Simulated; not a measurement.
## Run report: TaNH$_{5}$Cl$_{3}$O, molecular dynamics (part 1 of 3)

System: TaNH$_{5}$Cl$_{3}$O.
Method: RKS PBE-D4/def2-SVP.

It belongs to a series of runs on one base structure; here: dynamics from the highest image of the converged band. Figures and captions count atoms from 1; the log counts them from 0 in places.

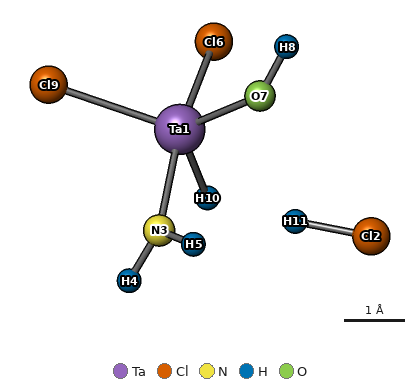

**Figure 1.** The structure as given in the input (ball-and-stick view, seen at a tilt; atoms are numbered from 1 in the order of the input). Sticks mark near contacts. Bond lengths as drawn: Cl–H 1.33 Å, Cl–Ta 2.32 to 2.37 Å, H–N 1.03 Å, H–O 0.97 Å, H–Ta 1.78 Å, N–Ta 1.99 Å and O–Ta 1.88 Å.

Input file
```yaml
crystal:
  periodic: [false, false, false]
  atoms:
    - { symbol: Ta, position_ang: [-0.603571, -0.309605, 0.061475] }
    - { symbol: Cl, position_ang: [3.147244, 0.425445, -0.186798] }
    - { symbol: "N", position_ang: [-0.166139, -0.697527, 1.962387] }
    - { symbol: H, position_ang: [0.094611, -1.584347, 2.408518] }
    - { symbol: H, position_ang: [0.093527, 0.077745, 2.58709] }
    - { symbol: Cl, position_ang: [-0.467836, -0.338137, -2.307286] }
    - { symbol: O, position_ang: [-0.404354, 1.547625, 0.258586] }
    - { symbol: H, position_ang: [-0.678549, 2.35933, -0.201935] }
    - { symbol: Cl, position_ang: [-2.635472, -1.439224, 0.042685] }
    - { symbol: H, position_ang: [0.87541, -1.267208, -0.195678] }
    - { symbol: H, position_ang: [2.18053, -0.479897, -0.275146] }
basis:
  gaussian: { orbitals: def2-SVP }
hamiltonian:
  xc: pbe
  dispersion: d4
md:
  timestep: 0.5
  n_steps: 200
  ensemble: nve
  temperature: 100.0
  initial_velocities: maxwell_boltzmann
  seed: 11235
```

Hardware: 4 threads of Arm Neoverse V2, 24 GiB of memory available, shared host.

Run as:
```bash
dft run input.yaml --threads 4 --pin off --max-ram 5120MiB --backend cpu --events-out ev --progress --plain --runs-dir out
```

Output
```
Engine: dft, aarch64-unknown-linux-gnu
Functional definition: PBE
  parameter kappa = 0.804
  parameter beta = 0.06672455060314922
  exchange = pbe_x(kappa = kappa, mu = beta*pi^2/3)
  correlation = pbe_c(beta = beta)
1494 factors; their error is unknown
mean field evaluation 1: about -42696.6341 eV, gradient 8.5e1 eV
mean field evaluation 2: about -42511.3755 eV, gradient 2.8e2 eV
mean field evaluation 4: about -42707.2020 eV, gradient 3.9e1 eV
mean field evaluation 8: about -42710.7925 eV, gradient 6.4e-1 eV
mean field evaluation 16: about -42710.7124 eV, gradient 2.8e-3 eV
mean field -42710.71236550 eV, -1569.5897290715 hartree, gradient 3.4e-5 eV, S^2 0.000000; 0 other end points of the search recorded, 0 dependent functions left out
the calculation of the forces begins
reference -42710.71243043 eV, -1569.5897314576 hartree; 42, 42 occupied and 97, 97 virtual orbitals, 1494 factors
md step     0: t =     0.00 fs  T =   100.0 K  F+E_penalty+E_count = -42711.00335061 eV  E_kin = 0.116334 eV  conserved = -42710.88701661 eV  (32 SCF iters)
these checks for a lower state are left out or cut short: starts, cluster_reference, orbital_swaps, neighbouring_geometries, increment
1494 factors; their error is unknown
mean field -42710.71078322 eV, -1569.5896709237 hartree, gradient 1.3e-5 eV, S^2 0.000000; 0 other end points of the search recorded, 0 dependent functions left out
the calculation of the forces begins
reference -42710.71084814 eV, -1569.5896733097 hartree; 42, 42 occupied and 97, 97 virtual orbitals, 1494 factors
md step     1: t =     0.50 fs  T =    98.5 K  F+E_penalty+E_count = -42711.00154353 eV  E_kin = 0.114535 eV  conserved = -42710.88700866 eV  (34 SCF iters, 3 dispersion substeps)
[... from here on the SCF iterations and repeated set-up lines of each step are left out, up to the last step ...]
md step     2: t =     1.00 fs  T =    93.4 K  F+E_penalty+E_count = -42710.99562980 eV  E_kin = 0.108687 eV  conserved = -42710.88694298 eV  (33 SCF iters, 3 dispersion substeps)
md step     3: t =     1.50 fs  T =    85.9 K  F+E_penalty+E_count = -42710.98670744 eV  E_kin = 0.099879 eV  conserved = -42710.88682871 eV  (33 SCF iters, 3 dispersion substeps)
md step     4: t =     2.00 fs  T =    77.3 K  F+E_penalty+E_count = -42710.97661705 eV  E_kin = 0.089925 eV  conserved = -42710.88669230 eV  (34 SCF iters, 3 dispersion substeps)
md step     5: t =     2.50 fs  T =    69.6 K  F+E_penalty+E_count = -42710.96752122 eV  E_kin = 0.080949 eV  conserved = -42710.88657172 eV  (34 SCF iters, 3 dispersion substeps)
md step     6: t =     3.00 fs  T =    64.3 K  F+E_penalty+E_count = -42710.96131444 eV  E_kin = 0.074811 eV  conserved = -42710.88650362 eV  (34 SCF iters, 3 dispersion substeps)
md step     7: t =     3.50 fs  T =    62.4 K  F+E_penalty+E_count = -42710.95906136 eV  E_kin = 0.072553 eV  conserved = -42710.88650842 eV  (34 SCF iters, 3 dispersion substeps)
md step     8: t =     4.00 fs  T =    63.7 K  F+E_penalty+E_count = -42710.96069177 eV  E_kin = 0.074112 eV  conserved = -42710.88657998 eV  (34 SCF iters, 3 dispersion substeps)
md step     9: t =     4.50 fs  T =    67.4 K  F+E_penalty+E_count = -42710.96509011 eV  E_kin = 0.078400 eV  conserved = -42710.88668972 eV  (34 SCF iters, 3 dispersion substeps)
md step    10: t =     5.00 fs  T =    72.0 K  F+E_penalty+E_count = -42710.97052736 eV  E_kin = 0.083727 eV  conserved = -42710.88680018 eV  (34 SCF iters, 3 dispersion substeps)
md step    11: t =     5.50 fs  T =    75.9 K  F+E_penalty+E_count = -42710.97523423 eV  E_kin = 0.088354 eV  conserved = -42710.88688043 eV  (34 SCF iters, 3 dispersion substeps)
md step    12: t =     6.00 fs  T =    78.2 K  F+E_penalty+E_count = -42710.97788341 eV  E_kin = 0.090968 eV  conserved = -42710.88691571 eV  (34 SCF iters, 3 dispersion substeps)
md step    13: t =     6.50 fs  T =    78.2 K  F+E_penalty+E_count = -42710.97783622 eV  E_kin = 0.090929 eV  conserved = -42710.88690760 eV  (34 SCF iters, 3 dispersion substeps)
md step    14: t =     7.00 fs  T =    75.9 K  F+E_penalty+E_count = -42710.97514076 eV  E_kin = 0.088274 eV  conserved = -42710.88686685 eV  (34 SCF iters, 3 dispersion substeps)
md step    15: t =     7.50 fs  T =    71.8 K  F+E_penalty+E_count = -42710.97036751 eV  E_kin = 0.083558 eV  conserved = -42710.88680933 eV  (34 SCF iters, 3 dispersion substeps)
md step    16: t =     8.00 fs  T =    66.7 K  F+E_penalty+E_count = -42710.96437923 eV  E_kin = 0.077631 eV  conserved = -42710.88674782 eV  (34 SCF iters, 3 dispersion substeps)
md step    17: t =     8.50 fs  T =    61.4 K  F+E_penalty+E_count = -42710.95812628 eV  E_kin = 0.071435 eV  conserved = -42710.88669141 eV  (34 SCF iters, 3 dispersion substeps)
md step    18: t =     9.00 fs  T =    56.6 K  F+E_penalty+E_count = -42710.95249716 eV  E_kin = 0.065852 eV  conserved = -42710.88664553 eV  (34 SCF iters, 3 dispersion substeps)
md step    19: t =     9.50 fs  T =    53.0 K  F+E_penalty+E_count = -42710.94822390 eV  E_kin = 0.061610 eV  conserved = -42710.88661361 eV  (34 SCF iters, 3 dispersion substeps)
md step    20: t =    10.00 fs  T =    50.9 K  F+E_penalty+E_count = -42710.94581965 eV  E_kin = 0.059221 eV  conserved = -42710.88659868 eV  (34 SCF iters, 3 dispersion substeps)
md step    21: t =    10.50 fs  T =    50.6 K  F+E_penalty+E_count = -42710.94552643 eV  E_kin = 0.058922 eV  conserved = -42710.88660398 eV  (34 SCF iters, 3 dispersion substeps)
md step    22: t =    11.00 fs  T =    52.1 K  F+E_penalty+E_count = -42710.94726473 eV  E_kin = 0.060633 eV  conserved = -42710.88663202 eV  (34 SCF iters, 3 dispersion substeps)
md step    23: t =    11.50 fs  T =    54.9 K  F+E_penalty+E_count = -42710.95059611 eV  E_kin = 0.063913 eV  conserved = -42710.88668338 eV  (34 SCF iters, 3 dispersion substeps)
md step    24: t =    12.00 fs  T =    58.4 K  F+E_penalty+E_count = -42710.95472374 eV  E_kin = 0.067970 eV  conserved = -42710.88675417 eV  (34 SCF iters, 3 dispersion substeps)
md step    25: t =    12.50 fs  T =    61.7 K  F+E_penalty+E_count = -42710.95856590 eV  E_kin = 0.071732 eV  conserved = -42710.88683377 eV  (33 SCF iters, 3 dispersion substeps)
md step    26: t =    13.00 fs  T =    63.6 K  F+E_penalty+E_count = -42710.96093180 eV  E_kin = 0.074027 eV  conserved = -42710.88690453 eV  (34 SCF iters, 3 dispersion substeps)
md step    27: t =    13.50 fs  T =    63.5 K  F+E_penalty+E_count = -42710.96080280 eV  E_kin = 0.073859 eV  conserved = -42710.88694359 eV  (34 SCF iters, 3 dispersion substeps)
md step    28: t =    14.00 fs  T =    60.8 K  F+E_penalty+E_count = -42710.95767929 eV  E_kin = 0.070749 eV  conserved = -42710.88693031 eV  (34 SCF iters, 3 dispersion substeps)
md step    29: t =    14.50 fs  T =    55.9 K  F+E_penalty+E_count = -42710.95188623 eV  E_kin = 0.065030 eV  conserved = -42710.88685575 eV  (34 SCF iters, 3 dispersion substeps)
md step    30: t =    15.00 fs  T =    49.8 K  F+E_penalty+E_count = -42710.94468732 eV  E_kin = 0.057955 eV  conserved = -42710.88673251 eV  (34 SCF iters, 3 dispersion substeps)
md step    31: t =    15.50 fs  T =    44.2 K  F+E_penalty+E_count = -42710.93806791 eV  E_kin = 0.051471 eV  conserved = -42710.88659707 eV  (34 SCF iters, 3 dispersion substeps)
md step    32: t =    16.00 fs  T =    41.0 K  F+E_penalty+E_count = -42710.93416310 eV  E_kin = 0.047664 eV  conserved = -42710.88649892 eV  (34 SCF iters, 3 dispersion substeps)
md step    33: t =    16.50 fs  T =    41.3 K  F+E_penalty+E_count = -42710.93450121 eV  E_kin = 0.048022 eV  conserved = -42710.88647892 eV  (34 SCF iters, 3 dispersion substeps)
md step    34: t =    17.00 fs  T =    45.4 K  F+E_penalty+E_count = -42710.93938860 eV  E_kin = 0.052841 eV  conserved = -42710.88654779 eV  (34 SCF iters, 3 dispersion substeps)
md step    35: t =    17.50 fs  T =    52.5 K  F+E_penalty+E_count = -42710.94774642 eV  E_kin = 0.061066 eV  conserved = -42710.88668050 eV  (34 SCF iters, 3 dispersion substeps)
md step    36: t =    18.00 fs  T =    60.7 K  F+E_penalty+E_count = -42710.95748600 eV  E_kin = 0.070657 eV  conserved = -42710.88682946 eV  (34 SCF iters, 3 dispersion substeps)
md step    37: t =    18.50 fs  T =    68.2 K  F+E_penalty+E_count = -42710.96622966 eV  E_kin = 0.079282 eV  conserved = -42710.88694726 eV  (33 SCF iters, 3 dispersion substeps)
md step    38: t =    19.00 fs  T =    73.1 K  F+E_penalty+E_count = -42710.97203869 eV  E_kin = 0.085033 eV  conserved = -42710.88700554 eV  (34 SCF iters, 3 dispersion substeps)
md step    39: t =    19.50 fs  T =    74.7 K  F+E_penalty+E_count = -42710.97387079 eV  E_kin = 0.086871 eV  conserved = -42710.88699963 eV  (34 SCF iters, 3 dispersion substeps)
md step    40: t =    20.00 fs  T =    72.8 K  F+E_penalty+E_count = -42710.97167961 eV  E_kin = 0.084737 eV  conserved = -42710.88694260 eV  (33 SCF iters, 3 dispersion substeps)
md step    41: t =    20.50 fs  T =    68.2 K  F+E_penalty+E_count = -42710.96623268 eV  E_kin = 0.079376 eV  conserved = -42710.88685667 eV  (34 SCF iters, 3 dispersion substeps)
md step    42: t =    21.00 fs  T =    61.9 K  F+E_penalty+E_count = -42710.95878824 eV  E_kin = 0.072025 eV  conserved = -42710.88676279 eV  (34 SCF iters, 3 dispersion substeps)
md step    43: t =    21.50 fs  T =    55.1 K  F+E_penalty+E_count = -42710.95076655 eV  E_kin = 0.064089 eV  conserved = -42710.88667745 eV  (33 SCF iters, 3 dispersion substeps)
md step    44: t =    22.00 fs  T =    48.9 K  F+E_penalty+E_count = -42710.94348584 eV  E_kin = 0.056875 eV  conserved = -42710.88661088 eV  (33 SCF iters, 3 dispersion substeps)
md step    45: t =    22.50 fs  T =    44.2 K  F+E_penalty+E_count = -42710.93798999 eV  E_kin = 0.051422 eV  conserved = -42710.88656794 eV  (33 SCF iters, 3 dispersion substeps)
md step    46: t =    23.00 fs  T =    41.6 K  F+E_penalty+E_count = -42710.93495992 eV  E_kin = 0.048410 eV  conserved = -42710.88654961 eV  (33 SCF iters, 3 dispersion substeps)
md step    47: t =    23.50 fs  T =    41.4 K  F+E_penalty+E_count = -42710.93468838 eV  E_kin = 0.048134 eV  conserved = -42710.88655482 eV  (33 SCF iters, 3 dispersion substeps)
md step    48: t =    24.00 fs  T =    43.4 K  F+E_penalty+E_count = -42710.93709401 eV  E_kin = 0.050513 eV  conserved = -42710.88658105 eV  (33 SCF iters, 3 dispersion substeps)
md step    49: t =    24.50 fs  T =    47.4 K  F+E_penalty+E_count = -42710.94175818 eV  E_kin = 0.055132 eV  conserved = -42710.88662569 eV  (34 SCF iters, 3 dispersion substeps)
md step    50: t =    25.00 fs  T =    52.7 K  F+E_penalty+E_count = -42710.94797106 eV  E_kin = 0.061285 eV  conserved = -42710.88668567 eV  (34 SCF iters, 3 dispersion substeps)
md step    51: t =    25.50 fs  T =    58.5 K  F+E_penalty+E_count = -42710.95478790 eV  E_kin = 0.068031 eV  conserved = -42710.88675670 eV  (33 SCF iters, 3 dispersion substeps)
md step    52: t =    26.00 fs  T =    63.8 K  F+E_penalty+E_count = -42710.96110664 eV  E_kin = 0.074275 eV  conserved = -42710.88683181 eV  (34 SCF iters, 3 dispersion substeps)
md step    53: t =    26.50 fs  T =    67.8 K  F+E_penalty+E_count = -42710.96578739 eV  E_kin = 0.078888 eV  conserved = -42710.88689979 eV  (33 SCF iters, 3 dispersion substeps)
md step    54: t =    27.00 fs  T =    69.5 K  F+E_penalty+E_count = -42710.96783242 eV  E_kin = 0.080887 eV  conserved = -42710.88694583 eV  (34 SCF iters, 3 dispersion substeps)
md step    55: t =    27.50 fs  T =    68.5 K  F+E_penalty+E_count = -42710.96661944 eV  E_kin = 0.079666 eV  conserved = -42710.88695322 eV  (33 SCF iters, 3 dispersion substeps)
md step    56: t =    28.00 fs  T =    64.7 K  F+E_penalty+E_count = -42710.96214434 eV  E_kin = 0.075233 eV  conserved = -42710.88691114 eV  (34 SCF iters, 3 dispersion substeps)
md step    57: t =    28.50 fs  T =    58.8 K  F+E_penalty+E_count = -42710.95517103 eV  E_kin = 0.068349 eV  conserved = -42710.88682196 eV  (33 SCF iters, 3 dispersion substeps)
md step    58: t =    29.00 fs  T =    52.0 K  F+E_penalty+E_count = -42710.94717415 eV  E_kin = 0.060468 eV  conserved = -42710.88670656 eV  (33 SCF iters, 3 dispersion substeps)
md step    59: t =    29.50 fs  T =    45.9 K  F+E_penalty+E_count = -42710.94000412 eV  E_kin = 0.053403 eV  conserved = -42710.88660068 eV  (34 SCF iters, 3 dispersion substeps)
md step    60: t =    30.00 fs  T =    41.9 K  F+E_penalty+E_count = -42710.93533340 eV  E_kin = 0.048791 eV  conserved = -42710.88654209 eV  (32 SCF iters, 3 dispersion substeps)
md step    61: t =    30.50 fs  T =    40.9 K  F+E_penalty+E_count = -42710.93408550 eV  E_kin = 0.047533 eV  conserved = -42710.88655234 eV  (33 SCF iters, 3 dispersion substeps)
md step    62: t =    31.00 fs  T =    42.5 K  F+E_penalty+E_count = -42710.93611077 eV  E_kin = 0.049485 eV  conserved = -42710.88662568 eV  (34 SCF iters, 3 dispersion substeps)
md step    63: t =    31.50 fs  T =    46.0 K  F+E_penalty+E_count = -42710.94027248 eV  E_kin = 0.053540 eV  conserved = -42710.88673215 eV  (33 SCF iters, 3 dispersion substeps)
md step    64: t =    32.00 fs  T =    49.9 K  F+E_penalty+E_count = -42710.94489811 eV  E_kin = 0.058065 eV  conserved = -42710.88683271 eV  (33 SCF iters, 3 dispersion substeps)
md step    65: t =    32.50 fs  T =    52.8 K  F+E_penalty+E_count = -42710.94837443 eV  E_kin = 0.061478 eV  conserved = -42710.88689637 eV  (33 SCF iters, 3 dispersion substeps)
md step    66: t =    33.00 fs  T =    53.9 K  F+E_penalty+E_count = -42710.94963137 eV  E_kin = 0.062722 eV  conserved = -42710.88690985 eV  (33 SCF iters, 3 dispersion substeps)
md step    67: t =    33.50 fs  T =    52.9 K  F+E_penalty+E_count = -42710.94836394 eV  E_kin = 0.061486 eV  conserved = -42710.88687746 eV  (33 SCF iters, 3 dispersion substeps)
md step    68: t =    34.00 fs  T =    50.0 K  F+E_penalty+E_count = -42710.94498567 eV  E_kin = 0.058171 eV  conserved = -42710.88681455 eV  (34 SCF iters, 3 dispersion substeps)
md step    69: t =    34.50 fs  T =    46.1 K  F+E_penalty+E_count = -42710.94040398 eV  E_kin = 0.053664 eV  conserved = -42710.88674039 eV  (33 SCF iters, 3 dispersion substeps)
md step    70: t =    35.00 fs  T =    42.2 K  F+E_penalty+E_count = -42710.93572888 eV  E_kin = 0.049057 eV  conserved = -42710.88667200 eV  (33 SCF iters, 3 dispersion substeps)
md step    71: t =    35.50 fs  T =    39.0 K  F+E_penalty+E_count = -42710.93200412 eV  E_kin = 0.045382 eV  conserved = -42710.88662167 eV  (32 SCF iters, 3 dispersion substeps)
md step    72: t =    36.00 fs  T =    37.3 K  F+E_penalty+E_count = -42710.93000709 eV  E_kin = 0.043411 eV  conserved = -42710.88659611 eV  (33 SCF iters, 3 dispersion substeps)
md step    73: t =    36.50 fs  T =    37.4 K  F+E_penalty+E_count = -42710.93013465 eV  E_kin = 0.043538 eV  conserved = -42710.88659682 eV  (34 SCF iters, 3 dispersion substeps)
md step    74: t =    37.00 fs  T =    39.3 K  F+E_penalty+E_count = -42710.93237185 eV  E_kin = 0.045751 eV  conserved = -42710.88662107 eV  (34 SCF iters, 3 dispersion substeps)
md step    75: t =    37.50 fs  T =    42.7 K  F+E_penalty+E_count = -42710.93633011 eV  E_kin = 0.049667 eV  conserved = -42710.88666318 eV  (33 SCF iters, 3 dispersion substeps)
md step    76: t =    38.00 fs  T =    47.0 K  F+E_penalty+E_count = -42710.94133524 eV  E_kin = 0.054619 eV  conserved = -42710.88671595 eV  (33 SCF iters, 3 dispersion substeps)
md step    77: t =    38.50 fs  T =    51.4 K  F+E_penalty+E_count = -42710.94654322 eV  E_kin = 0.059772 eV  conserved = -42710.88677168 eV  (33 SCF iters, 3 dispersion substeps)
md step    78: t =    39.00 fs  T =    55.2 K  F+E_penalty+E_count = -42710.95106557 eV  E_kin = 0.064242 eV  conserved = -42710.88682326 eV  (33 SCF iters, 3 dispersion substeps)
md step    79: t =    39.50 fs  T =    57.8 K  F+E_penalty+E_count = -42710.95409151 eV  E_kin = 0.067228 eV  conserved = -42710.88686346 eV  (34 SCF iters, 3 dispersion substeps)
md step    80: t =    40.00 fs  T =    58.6 K  F+E_penalty+E_count = -42710.95500655 eV  E_kin = 0.068121 eV  conserved = -42710.88688510 eV  (33 SCF iters, 3 dispersion substeps)
md step    81: t =    40.50 fs  T =    57.3 K  F+E_penalty+E_count = -42710.95350706 eV  E_kin = 0.066625 eV  conserved = -42710.88688178 eV  (34 SCF iters, 3 dispersion substeps)
md step    82: t =    41.00 fs  T =    54.0 K  F+E_penalty+E_count = -42710.94970185 eV  E_kin = 0.062854 eV  conserved = -42710.88684824 eV  (34 SCF iters, 3 dispersion substeps)
md step    83: t =    41.50 fs  T =    49.3 K  F+E_penalty+E_count = -42710.94417918 eV  E_kin = 0.057395 eV  conserved = -42710.88678455 eV  (34 SCF iters, 3 dispersion substeps)
md step    84: t =    42.00 fs  T =    44.1 K  F+E_penalty+E_count = -42710.93799095 eV  E_kin = 0.051291 eV  conserved = -42710.88669968 eV  (34 SCF iters, 3 dispersion substeps)
md step    85: t =    42.50 fs  T =    39.5 K  F+E_penalty+E_count = -42710.93250730 eV  E_kin = 0.045896 eV  conserved = -42710.88661114 eV  (34 SCF iters, 3 dispersion substeps)
md step    86: t =    43.00 fs  T =    36.6 K  F+E_penalty+E_count = -42710.92913377 eV  E_kin = 0.042591 eV  conserved = -42710.88654296 eV  (34 SCF iters, 3 dispersion substeps)
md step    87: t =    43.50 fs  T =    36.5 K  F+E_penalty+E_count = -42710.92894045 eV  E_kin = 0.042423 eV  conserved = -42710.88651712 eV  (33 SCF iters, 3 dispersion substeps)
md step    88: t =    44.00 fs  T =    39.4 K  F+E_penalty+E_count = -42710.93232664 eV  E_kin = 0.045782 eV  conserved = -42710.88654460 eV  (33 SCF iters, 3 dispersion substeps)
md step    89: t =    44.50 fs  T =    44.9 K  F+E_penalty+E_count = -42710.93885682 eV  E_kin = 0.052237 eV  conserved = -42710.88662017 eV  (34 SCF iters, 3 dispersion substeps)
md step    90: t =    45.00 fs  T =    52.1 K  F+E_penalty+E_count = -42710.94734492 eV  E_kin = 0.060622 eV  conserved = -42710.88672327 eV  (33 SCF iters, 3 dispersion substeps)
md step    91: t =    45.50 fs  T =    59.6 K  F+E_penalty+E_count = -42710.95616135 eV  E_kin = 0.069333 eV  conserved = -42710.88682788 eV  (33 SCF iters, 3 dispersion substeps)
md step    92: t =    46.00 fs  T =    66.0 K  F+E_penalty+E_count = -42710.96363841 eV  E_kin = 0.076728 eV  conserved = -42710.88691047 eV  (33 SCF iters, 3 dispersion substeps)
md step    93: t =    46.50 fs  T =    70.0 K  F+E_penalty+E_count = -42710.96844005 eV  E_kin = 0.081484 eV  conserved = -42710.88695636 eV  (33 SCF iters, 3 dispersion substeps)
md step    94: t =    47.00 fs  T =    71.2 K  F+E_penalty+E_count = -42710.96980064 eV  E_kin = 0.082840 eV  conserved = -42710.88696063 eV  (33 SCF iters, 3 dispersion substeps)
md step    95: t =    47.50 fs  T =    69.4 K  F+E_penalty+E_count = -42710.96761025 eV  E_kin = 0.080683 eV  conserved = -42710.88692733 eV  (34 SCF iters, 3 dispersion substeps)
md step    96: t =    48.00 fs  T =    64.9 K  F+E_penalty+E_count = -42710.96236721 eV  E_kin = 0.075503 eV  conserved = -42710.88686456 eV  (34 SCF iters, 3 dispersion substeps)
md step    97: t =    48.50 fs  T =    58.7 K  F+E_penalty+E_count = -42710.95504733 eV  E_kin = 0.068263 eV  conserved = -42710.88678411 eV  (33 SCF iters, 3 dispersion substeps)
md step    98: t =    49.00 fs  T =    51.8 K  F+E_penalty+E_count = -42710.94692008 eV  E_kin = 0.060221 eV  conserved = -42710.88669871 eV  (34 SCF iters, 3 dispersion substeps)
md step    99: t =    49.50 fs  T =    45.3 K  F+E_penalty+E_count = -42710.93934245 eV  E_kin = 0.052721 eV  conserved = -42710.88662111 eV  (34 SCF iters, 3 dispersion substeps)
md step   100: t =    50.00 fs  T =    40.4 K  F+E_penalty+E_count = -42710.93354964 eV  E_kin = 0.046986 eV  conserved = -42710.88656328 eV  (34 SCF iters, 3 dispersion substeps)
md step   101: t =    50.50 fs  T =    37.8 K  F+E_penalty+E_count = -42710.93046196 eV  E_kin = 0.043927 eV  conserved = -42710.88653479 eV  (34 SCF iters, 3 dispersion substeps)
```

The PBE-D4/def2-SVP dynamics run behind this (11 atoms in its input) took 7.5 min of wall time on 4 threads of Arm Neoverse V2. The machine was shared, so the time is rough. The program was a development build.
